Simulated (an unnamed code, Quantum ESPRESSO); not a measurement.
**BP [001], zinc blende: pulling along c**

The c axis is held at a set length while the cell relaxes sideways. How do the lateral strain and the stress follow? The strained cell has c along the load; unstrained it is a = 3.1961 Å, b = 3.1961 Å, c = 4.5200 Å, α = 90.00°, β = 90.00°, γ = 90.00°, with 4 atoms.

Calculated with the unnamed code, PBEsol, PAW files of the set soft_1, cutoff 600 eV, Fermi–Dirac smearing 0.02 eV, k-mesh 9×9×6, no spin polarisation, no spin-orbit coupling.

Relaxed positions at 0 %:

```csv
atom,x,y,z
P,0.5000,0.0000,0.7500
P,0.0000,0.5000,0.2500
B,0.0000,0.0000,0.0000
B,0.5000,0.5000,0.5000
```

| ε_c (%) | a (Å) | c (Å) | ε_a (%) | σ (GPa, tension positive) |
| --- | --- | --- | --- | --- |
| −3 | 3.2163 | 4.3844 | 0.631 | −9.36 |
| −2 | 3.2092 | 4.4296 | 0.410 | −6.27 |
| −1 | 3.2025 | 4.4748 | 0.201 | −3.14 |
| 0 | 3.1962 | 4.5200 | 0.004 | 0.00 |
| 1 | 3.1904 | 4.5652 | −0.177 | 3.17 |
| 3 | 3.1799 | 4.6556 | −0.507 | 9.51 |

**Question.** Fit both responses and give the free strain and the stress at +2 %, a row left out above.

Least squares with y = y0 + y1 ε + y2 ε² (ε in %) gives ε_a = 0.005 + (−0.1896) ε + (0.0063) ε² and σ = 0.00 + (3.147) ε + (0.008) ε² GPa. The linear terms put the ratio of free to applied strain at −0.190 and the Young modulus at 315 GPa.

At +2 % the free strain comes out as −0.349 %. The run itself gives −0.348 %, so the estimate misses by 0.001 %, a rounding's worth.

The stress comes out as 6.33 GPa. The run itself gives 6.34 GPa, so the estimate misses by 0.01 GPa, a rounding's worth.

Along a cube axis ν = C12/(C11 + C12) and Y = (C11 − C12)(C11 + 2C12)/(C11 + C12), so C11 = Y(1 − ν)/[(1 + ν)(1 − 2ν)] = 345 GPa and C12 = 81 GPa.

The same fit over all rows at other levels or in other programs gives the strain ratio = −0.189 with PBEsol (Quantum ESPRESSO, GBRV).

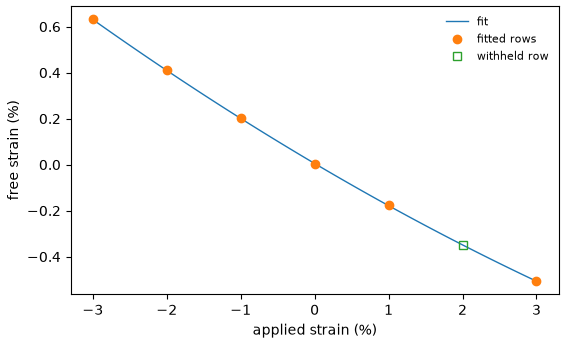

The fitted law, the rows behind it and the withheld row.

Wall times in the study that this comes from, which may hold more runs than are used here (PBEsol, BP), on shared hosts:

| program | run | atoms | k-mesh | cutoff | hardware | runs | wall time |
| --- | --- | --- | --- | --- | --- | --- | --- |
| unnamed code | cell relaxation | 2 | 10×10×10 | 600 eV | 4 threads of Arm Neoverse V2 | 1 | 1.7 s |
| unnamed code | cell relaxation and bands | 4 | 9×9×6 | 600 eV | 4 threads of Arm Neoverse V2 | 7 | 6.5 to 9.3 s each |

[Logs are printed without paths, hosts, clocks, repeated set-up lines and the standing remarks that a program may print on its own settings, such as how far it seeks lower states.]

[This study's Quantum ESPRESSO runs used version 7.5.]
